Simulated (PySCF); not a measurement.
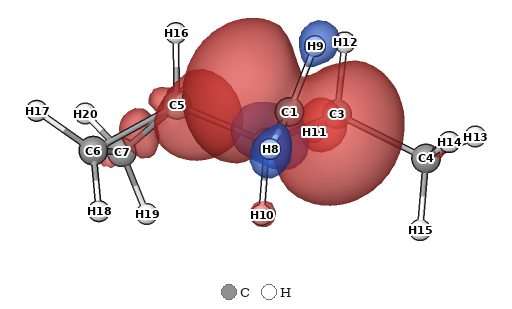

Figure. C7H13 (SMILES [CH2][C@H](CC)C1CC1) (doublet). Isosurfaces of the spin density (α minus β) at +0.015 (red) and −0.015 e/Å³ (blue), seen from one side.

Geometry: GFN2-xTB.

Computed with UKS B3LYP, pcH-1 on C H, non-relativistic, mean-field spin-orbit, GIAO in PySCF 2.14.0, density-fitted response routines.

```yaml
atoms:
  - { symbol: C, position_ang: [0.7932, 1.6158, -0.3429] }
  - { symbol: C, position_ang: [0.2170, 0.3383, 0.1154] }
  - { symbol: C, position_ang: [1.1529, -0.8473, -0.1687] }
  - { symbol: C, position_ang: [2.4442, -0.7456, 0.6330] }
  - { symbol: C, position_ang: [-1.1241, 0.0987, -0.5873] }
  - { symbol: C, position_ang: [-2.3778, 0.7125, -0.0479] }
  - { symbol: C, position_ang: [-2.1620, -0.7673, 0.0607] }
  - { symbol: H, position_ang: [0.5687, 2.5344, 0.1627] }
  - { symbol: H, position_ang: [1.2949, 1.6668, -1.2904] }
  - { symbol: H, position_ang: [0.0205, 0.3877, 1.1924] }
  - { symbol: H, position_ang: [0.6357, -1.7760, 0.0815] }
  - { symbol: H, position_ang: [1.3842, -0.8692, -1.2358] }
  - { symbol: H, position_ang: [3.1062, -1.5772, 0.4024] }
  - { symbol: H, position_ang: [2.9582, 0.1845, 0.4004] }
  - { symbol: H, position_ang: [2.2330, -0.7602, 1.7003] }
  - { symbol: H, position_ang: [-1.0301, 0.0359, -1.6647] }
  - { symbol: H, position_ang: [-3.1163, 1.0807, -0.7441] }
  - { symbol: H, position_ang: [-2.3080, 1.2988, 0.8558] }
  - { symbol: H, position_ang: [-1.9463, -1.1757, 1.0367] }
  - { symbol: H, position_ang: [-2.7493, -1.4248, -0.5628] }
```

> Which atoms carry the spin?

The unpaired spin (1 electron) lies mostly on C1 (about 0.7), in electrons by Hirshfeld's partition.

The PySCF run behind this (20 atoms in its input) took 83 s (wall time) on one thread of Arm Neoverse V1, with a peak memory of 1.1 GiB. The host was shared with other jobs.
